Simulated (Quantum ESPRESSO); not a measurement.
# 2H-MoTe2, 2 layers, AA' stacking, stepped through the field along the normal, part 2 of 4

Wanted: a table for 2H-MoTe2, 2 layers, AA' stacking against the field along the normal, and what can be fitted to it.

Quantum ESPRESSO 7.5; plane-wave DFT, PBE, GBRV ultrasoft pseudopotentials.

So far. Step 2 (Relaxing cell and ions of the reference):  The last row is no step: it is a fresh SCF in the final cell with a new plane-wave basis, +0 meV from the row before.

## Step 3: Self-consistent run, 0 V/Å

The self-consistent run of this member.

Level of this step: plane-wave DFT, PBE, GBRV ultrasoft pseudopotentials (Quantum ESPRESSO 7.5).

m0.scf.in

```
&control
  prefix = 'm0.scf'
  outdir = './out'
  pseudo_dir = './pseudo'
  calculation = 'scf'
  tprnfor = .true.
  tefield = .true.
  dipfield = .true.
/
&system
  ibrav = 0
  nat = 6
  ntyp = 2
  ecutwfc = 40
  ecutrho = 200
  occupations = 'smearing'
  smearing = 'fd'
  degauss = 0.002
  edir = 3
  emaxpos = 0.97
  eopreg = 0.04
  eamp = 0.0
  nbnd = 32
/
&electrons
  conv_thr = 1e-09
  mixing_beta = 0.4
  electron_maxstep = 120
  mixing_mode = 'plain'
/
ATOMIC_SPECIES
  Te  127.6000  te_pbe_v1.uspp.F.UPF
  Mo  95.9500  mo_pbe_v1.uspp.F.UPF
CELL_PARAMETERS angstrom
  3.51735998500000 0.00000000000000 0.00000000000000
  -1.75867999300000 3.04612310200000 0.00000000000000
  0.00000000000000 0.00000000000000 27.74820526100000
ATOMIC_POSITIONS crystal
  Te  0.333333333300 0.666666666700 0.310259039400
  Mo  0.000000000000 0.000000000000 0.375807444800
  Te  0.333333333300 0.666666666700 0.441448365900
  Te  0.000000000000 0.000000000000 0.558551634100
  Mo  0.333333333300 0.666666666700 0.624192555200
  Te  0.000000000000 0.000000000000 0.689740960600
K_POINTS automatic
  12 12 1 0 0 0
```

The run is started by

```console
OMP_NUM_THREADS=1 mpirun -n 4 pw.x -nk 4 -in m0.scf.in > m0.scf.out
```

The program printed:

```text
[banner, memory and clock lines left out]
Program PWSCF v.7.5 starts
[citation notice left out]

[...]
bravais-lattice index     =            0
     lattice parameter (alat)  =       6.6468  a.u.
     unit-cell volume          =    2006.2995 (a.u.)^3
     number of atoms/cell      =            6
     number of atomic types    =            2
     number of electrons       =        52.00
     number of Kohn-Sham states=           32
     kinetic-energy cutoff     =      40.0000  Ry
     charge density cutoff     =     200.0000  Ry
     scf convergence threshold =      1.0E-09
     mixing beta               =       0.4000
     number of iterations used =            8  plain     mixing
     Exchange-correlation= SLA  PW   PBE  PBE
                           (   1   4   3   4   0   0   0)

[...]
PseudoPot. # 1 for Te read from file:
     ./pseudo/te_pbe_v1.uspp.F.UPF
     Pseudo is Ultrasoft + core correction, Zval =  6.0
     Generated by new atomic code, or converted to UPF format
     Using radial grid of  891 points,  5 beta functions with:
                l(1) =   0
                l(2) =   0
                l(3) =   1
                l(4) =   1
                l(5) =   2
     Q(r) pseudized with  6 coefficients,  rinner =    1.800   1.800   1.800
                                                       1.800   1.800

     PseudoPot. # 2 for Mo read from file:
     ./pseudo/mo_pbe_v1.uspp.F.UPF
     Pseudo is Ultrasoft + core correction, Zval = 14.0
     Generated by new atomic code, or converted to UPF format
     Using radial grid of  889 points,  6 beta functions with:
                l(1) =   0
                l(2) =   0
                l(3) =   1
                l(4) =   1
                l(5) =   2
                l(6) =   2
     Q(r) pseudized with  6 coefficients,  rinner =    1.000   1.000   1.000
                                                       1.000   1.000

     atomic species   valence    mass     pseudopotential
     Te                6.00   127.60000     Te( 1.00)
     Mo               14.00    95.95000     Mo( 1.00)

     No symmetry found

[...]
number of k points=    74  Fermi-Dirac smearing, width (Ry)=  0.0020
[...]
Dense  grid:    95499 G-vectors     FFT dimensions: (  30,  30, 240)

     Smooth grid:    68665 G-vectors     FFT dimensions: (  27,  27, 216)

     Initial potential from superposition of free atoms

     starting charge      51.9970, renormalised to      52.0000

     negative rho (up, down):  3.056E-03 0.000E+00

     Adding external electric field

     Computed dipole along edir(3) :
        Dipole               -0.0000 Ry au,         -0.0000 Debye
        Dipole field         -0.0000 Ry au,

        Potential amp.        0.0000 Ry
        Total length         50.3390 bohr

     Starting wfcs are   42 randomized atomic wfcs

     per-process dynamical memory:   139.3 Mb

     Self-consistent Calculation

     iteration #  1     ecut=    40.00 Ry     beta= 0.40
     Davidson diagonalization with overlap
     ethr =  1.00E-02,  avg # of iterations =  2.0

     negative rho (up, down):  3.128E-03 0.000E+00

     Adding external electric field

     Computed dipole along edir(3) :
        Dipole                0.0000 Ry au,          0.0000 Debye
        Dipole field          0.0000 Ry au,

        Potential amp.       -0.0000 Ry
        Total length         50.3390 bohr

     total energy              =    -384.22427620 Ry
     estimated scf accuracy    <       1.16826671 Ry

     iteration #  2     ecut=    40.00 Ry     beta= 0.40
[...]
negative rho (up, down):  2.919E-03 0.000E+00

[...]
Dipole               -0.0004 Ry au,         -0.0011 Debye
[...]
total energy              =    -384.31211489 Ry
     estimated scf accuracy    <       4.81471889 Ry

     iteration #  3     ecut=    40.00 Ry     beta= 0.40
[...]
negative rho (up, down):  2.928E-03 0.000E+00

[...]
Dipole                0.0004 Ry au,          0.0009 Debye
[...]
total energy              =    -384.76447335 Ry
     estimated scf accuracy    <       0.06200181 Ry

     iteration #  4     ecut=    40.00 Ry     beta= 0.40
[...]
negative rho (up, down):  2.996E-03 0.000E+00

[...]
Dipole               -0.0026 Ry au,         -0.0065 Debye
[...]
total energy              =    -384.76679922 Ry
     estimated scf accuracy    <       0.01675050 Ry

     iteration #  5     ecut=    40.00 Ry     beta= 0.40
[...]
negative rho (up, down):  3.029E-03 0.000E+00

[...]
Dipole                0.0027 Ry au,          0.0069 Debye
[...]
total energy              =    -384.77011103 Ry
     estimated scf accuracy    <       0.05026993 Ry

     iteration #  6     ecut=    40.00 Ry     beta= 0.40
[...]
negative rho (up, down):  3.022E-03 0.000E+00

[...]
Dipole               -0.0217 Ry au,         -0.0550 Debye
[...]
total energy              =    -384.77219667 Ry
     estimated scf accuracy    <       0.00692093 Ry

[...]
iteration # 16     ecut=    40.00 Ry     beta= 0.40
[...]
negative rho (up, down):  3.047E-03 0.000E+00

[...]
Dipole               -0.0000 Ry au,         -0.0001 Debye
[...]
total energy              =    -384.77202158 Ry
     estimated scf accuracy    <          5.3E-09 Ry

     iteration # 17     ecut=    40.00 Ry     beta= 0.40
[...]
negative rho (up, down):  3.047E-03 0.000E+00

[...]
Dipole                0.0000 Ry au,          0.0000 Debye
[...]
total energy              =    -384.77202158 Ry
     estimated scf accuracy    <       0.00000001 Ry

     iteration # 18     ecut=    40.00 Ry     beta= 0.40
[...]
negative rho (up, down):  3.047E-03 0.000E+00

[...]
Dipole                0.0000 Ry au,          0.0000 Debye
[...]
total energy              =    -384.77202158 Ry
     estimated scf accuracy    <          1.3E-09 Ry

     iteration # 19     ecut=    40.00 Ry     beta= 0.40
[...]
negative rho (up, down):  3.047E-03 0.000E+00

[...]
Dipole               -0.0000 Ry au,         -0.0001 Debye
[...]
End of self-consistent calculation

          k = 0.0000 0.0000 0.0000 (  8625 PWs)   bands (ev):

   -58.0995 -58.0995 -32.2609 -32.2609 -32.1253 -32.1253 -32.1253 -32.1253
   -10.2240 -10.0004  -9.3233  -9.0243  -2.8858  -2.1247   0.1236   1.0106
     1.0106   1.0191   1.0191   1.3823   1.7756   1.7756   1.7998   1.7998
     1.9397   2.7857   5.6576   5.6576   5.7596   5.7596   5.9252   5.9252

          k = 0.0000 0.0962 0.0000 (  8615 PWs)   bands (ev):

   -58.0988 -58.0988 -32.2591 -32.2591 -32.1340 -32.1340 -32.1273 -32.1273
   -10.1264  -9.9035  -9.2507  -8.9575  -2.7799  -2.0206   0.0535   0.7812
     0.7992   1.0884   1.0988   1.1011   1.6408   1.6694   1.7497   1.8904
     1.9808   2.7320   5.2850   5.3548   5.4316   5.5057   5.5989   5.8131

[...]
the Fermi energy is     3.1890 ev

!    total energy              =    -384.77202158 Ry
     estimated scf accuracy    <          4.7E-10 Ry
     smearing contrib. (-TS)   =      -0.00000000 Ry
     internal energy E=F+TS    =    -384.77202158 Ry

     The total energy is F=E-TS. E is the sum of the following terms:
     one-electron contribution =   -2413.00480430 Ry
     hartree contribution      =    1213.60050648 Ry
     xc contribution           =     -96.68292378 Ry
     ewald contribution        =     911.31520002 Ry
     electric field correction =       0.00000000 Ry

     convergence has been achieved in  19 iterations

     negative rho (up, down):  3.047E-03 0.000E+00

     Forces acting on atoms (cartesian axes, Ry/au):

     atom    1 type  1   force =    -0.00000000    0.00000000   -0.00587773
     atom    2 type  2   force =     0.00000001   -0.00000003   -0.00187144
     atom    3 type  1   force =     0.00000000   -0.00000000    0.00018692
     atom    4 type  1   force =    -0.00000000    0.00000002   -0.00018568
     atom    5 type  2   force =     0.00000000   -0.00000001    0.00186844
     atom    6 type  1   force =    -0.00000000    0.00000002    0.00587948

     Total force =     0.008728     Total SCF correction =     0.000114

[...]
```

Run time: 3.7 min. Hardware: 4 MPI ranks of Arm Neoverse V1, shared host; peak memory 0.86 GiB.

Read from the output:

| Item | Value |
| --- | --- |
| free energy | -5235.0900 eV |
| Fermi energy | 3.189 eV |
| dipole along the normal | -2.08e-5 e·Å |
| valence top, on the run's zero | 2.786 eV |
| conduction bottom, on the run's zero | 3.646 eV |
| gap by band count | 0.8601 eV |

## Step 4: Potential by pp.x, 0 V/Å

plot_num = 11 writes the bare and Hartree potential, from which vacuum levels or, in a crystal, the mean potential are read.

m0.pot.in

```
&inputpp
  prefix = 'm0.scf'
  outdir = './out'
  filplot = 'm0.pot.dat'
  plot_num = 11
/
```

The run is started by

```console
OMP_NUM_THREADS=1 mpirun -n 4 pp.x -in m0.pot.in > m0.pot.out
```

The program printed:

```text
[banner, memory and clock lines left out]
Program POST-PROC v.7.5 starts

          URL

     ./out/m0.scf.save/

     IMPORTANT: XC functional enforced from input :
     Exchange-correlation= PBE
                           (   1   4   3   4   0   0   0)
     Any further DFT definition will be discarded
     Please, verify this is what you really want

     negative rho (up, down):  3.047E-03 0.000E+00

     Adding external electric field

     Computed dipole along edir(3) :
        Dipole               -0.0000 Ry au,         -0.0001 Debye
        Dipole field         -0.0000 Ry au,

        Potential amp.        0.0000 Ry
        Total length         50.3390 bohr

     Calling punch_plot, plot_num =  11

     Adding external electric field

     Computed dipole along edir(3) :
        Dipole               -0.0000 Ry au,         -0.0001 Debye
        Dipole field         -0.0000 Ry au,

        Potential amp.        0.0000 Ry
        Total length         50.3390 bohr

     Writing data to file  m0.pot.dat
     Message from routine chdens:
     namelist plot not found or invalid, exiting
```

It took 1.1 s on 4 MPI ranks; peak memory 0.11 GiB; 3.9 s of CPU time.

Read from the output:

| Item | Value |
| --- | --- |
| slope of the potential above | 1.22e-4 eV/Å |
| upper vacuum line continued to the top atoms, over the valence top | 4.658 eV |
| slope of the potential below | -9.11e-5 eV/Å |
| lower vacuum line continued to the bottom atoms, over the valence top | 4.658 eV |
| vacuum level at the upper face over the valence top of the mesh | 4.658 eV |
| vacuum level at the lower face over the valence top of the mesh | 4.658 eV |

The potential energy, planar mean oscillates, so the rows of the table below give means over windows of 2 Å about each position, cut where the curve ends. Its maxima inside the range that stand out by 2 % of the span (Å: eV): 8.6: 21.7, 12.3: 21.8, 13.9: 3.31, 15.5: 21.8, 19.2: 21.7. Its minima: 7.6: 0.690, 10.4: -21.6, 13.2: 0.524, 14.6: 0.524, 17.3: -21.6, 20.1: 0.691.

Electrostatic potential energy of an electron, with the sawtooth; zero at the highest filled level of the SCF mesh. Table of potential energy, planar mean by z; means over each step:

| z (Å) | potential energy, planar mean (eV) |
| --- | --- |
| 0 | 4.66 |
| 2 | 4.66 |
| 4 | 4.66 |
| 6 | 4.52 |
| 8 | 9.80 |
| 10 | -9.19 |
| 12 | 8.96 |
| 14 | 2.62 |
| 16 | 6.65 |
| 18 | -5.45 |
| 20 | 8.11 |
| 22 | 4.59 |
| 24 | 4.66 |
| 26 | 4.66 |

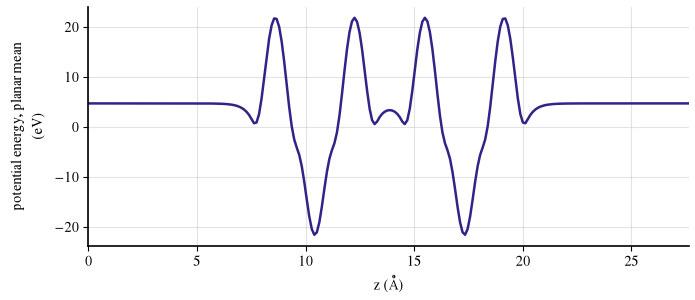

Potential energy, planar mean, plotted against z.

[end of part 2 of 4]

[Logs are printed without paths, hosts, clocks, repeated set-up lines and the standing remarks that a program may print on its own settings, such as how far it seeks lower states.]

[Hosts, paths, dates, database ids (printed as entryN), source tags and the programs' standing remarks are cut or masked in the printed files.]

[Maps of the electrostatic potential energy from the unnamed code leave out the sawtooth potential of an applied field or a dipole correction, so their vacuum need not be flat; planar profiles and work functions include it.]
